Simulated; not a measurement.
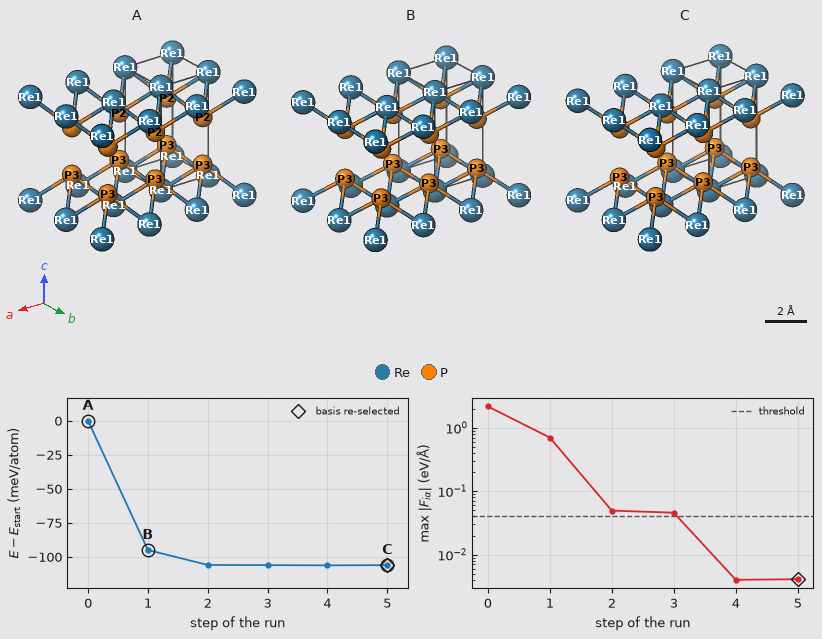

Frames of a relaxation of crystalline ReP₂ (a generated structure, set up in P4/mmm) (coarse preliminary run), marked on the history of the run. The picture is a ball-and-stick view of the cell of the calculation, repeated 3 × 2 × 1 with one cell outlined, seen from a free direction.

Computed with an electronic-structure code, DFT PBE, scalar-relativistic, plane waves, PAW.

Input file:
```yaml
crystal:
  lattice:
    - [2.97232981, 0.0, 0.0]
    - [0.0, 2.97232981, 0.0]
    - [0.0, 0.0, 5.66294417]
  atoms:
    - { symbol: Re, position: [0.0, 0.0, 0.0] }
    - { symbol: P, position: [0.5, 0.5, 0.72860175] }
    - { symbol: P, position: [0.5, 0.5, 0.27139825] }
basis:
  ecutwfc: 420
kpoints:
  mp_grid: { grid: [6, 6, 4] }
hamiltonian:
  xc: pbe
scf:
  occupations: { method: gaussian, width: 0.1 }
  lower_state_search: "off"
output:
  forces: true
  stress: true
  eigenvalues: true
relax:
  adjacent_minimum: "off"
  f_tol: 0.04
  max_steps: 70
  cell: { stress_tol: 0.4 }
```

Run as
```bash
dft run input.yaml --threads 1 --pin off --max-ram 2048MiB --backend cpu --events-out ev --progress --plain --runs-dir out
```

Q: What happens along the run?

A: The largest moves relative to the cell, 0.093 Å, are those of P2 and P3. P3 goes along −c. Re stays in place. The drawn cell changes as follows: a = b 2.972 → 2.980 Å (+0.3 %), c 5.663 → 5.458 Å (−3.6 %); the volume changes by −3.1 %. Among the contacts that change: Re1–P2 2.604 → 2.523 Å, Re1–Re1 2.972 → 2.980 Å. Among the angles between lasting bonds that change: Re1–P3–Re1 107.6° → 113.2°, Re1–P3–Re1 69.6° → 72.4°. The space group stays P4/mmm (No. 123). Over 4 accepted moves (5 points after the start) the energy falls by 106 meV per atom. The largest force component goes from 2.2 to 0.0041 eV/Å. Pressure: −9.19 GPa at the start and −0.01 GPa at the end. At 1 point the geometry stayed and the basis and grid were re-selected for the new cell (energy shift of 0.2 meV per atom at most each time). Cost: 11 s on 1 thread of Arm Neoverse V1, with other jobs on the host, peak memory 0.31 GiB. Energy changes below include the shifts from bases selected anew. From step 0 to 1: P atoms move most (0.13 Å), volume −3.3 %, energy −94.9 meV per atom. From step 1 to 5: P atoms move most (0.03 Å), volume +0.2 %, energy −11.1 meV per atom.

```json
{"step": "0", "E − E(0), meV/atom": "0.00", "largest force component, eV/Å": "2.1751", "pressure, GPa": "-9.19", "volume, Å³/atom": "16.677", "note": ""}
{"step": "1", "E − E(0), meV/atom": "-94.89", "largest force component, eV/Å": "0.7032", "pressure, GPa": "2.52", "volume, Å³/atom": "16.129", "note": ""}
{"step": "2", "E − E(0), meV/atom": "-105.81", "largest force component, eV/Å": "0.0494", "pressure, GPa": "-0.51", "volume, Å³/atom": "16.219", "note": ""}
{"step": "3", "E − E(0), meV/atom": "-105.96", "largest force component, eV/Å": "0.0459", "pressure, GPa": "0.33", "volume, Å³/atom": "16.115", "note": ""}
{"step": "4", "E − E(0), meV/atom": "-106.12", "largest force component, eV/Å": "0.0040", "pressure, GPa": "-0.01", "volume, Å³/atom": "16.157", "note": ""}
{"step": "5", "E − E(0), meV/atom": "-105.97", "largest force component, eV/Å": "0.0041", "pressure, GPa": "-0.01", "volume, Å³/atom": "16.157", "note": "same geometry, new basis"}
```
